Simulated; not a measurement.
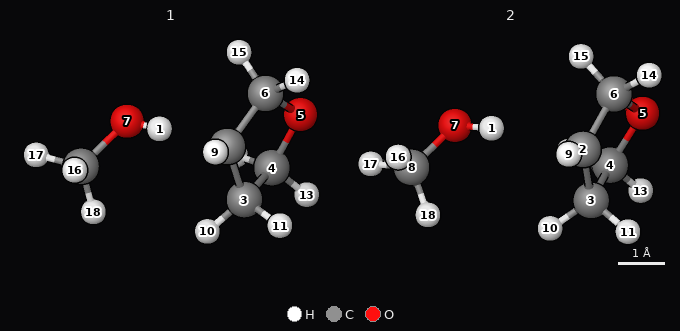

Two geometries of C$_{5}$H$_{11}$O$_{2}$ (multiplicity 2) (started from a transition state, displaced along its imaginary mode), drawn at one scale. One is the start of a relaxation, the other its converged end. A ball-and-stick model, seen at a tilt.

These are results of UKS PBE0-D4/def2-TZVP, not measurements. (force threshold 0.005 eV/Å; at most 200 steps)

Which of the two is the end point?

Structure 2 is the relaxed one. The atom that moves furthest after the best rigid fit is an H atom (0.48 Å). By element the largest moves are H 0.48 Å, C 0.39 Å, O 0.38 Å. Some distances before and after: C–H 1.620 → 2.174 Å, H–O 0.788 → 0.967 Å, C–O 1.440 → 1.406 Å, C–H 1.089 → 1.082 Å. Among the angles between lasting bonds that change: H–O–C 113.3° → 108.3°, O–C–H 112.3° → 107.4°, C–C–H 120.3° → 124.2°. The energy falls by 1.793 eV in 12 accepted moves (13 points after the start). The largest force component goes from 16 to 0.0048 eV/Å. The line search rejected the trial step at point 3 of the run, counted from 0.

Timing: the PBE0-D4/def2-TZVP run behind this (18 atoms in its input) took 87 s on one NVIDIA H100 GPU, with 4 threads (processor not recorded). The GPU was shared, so the time is rough. The program was a development build.
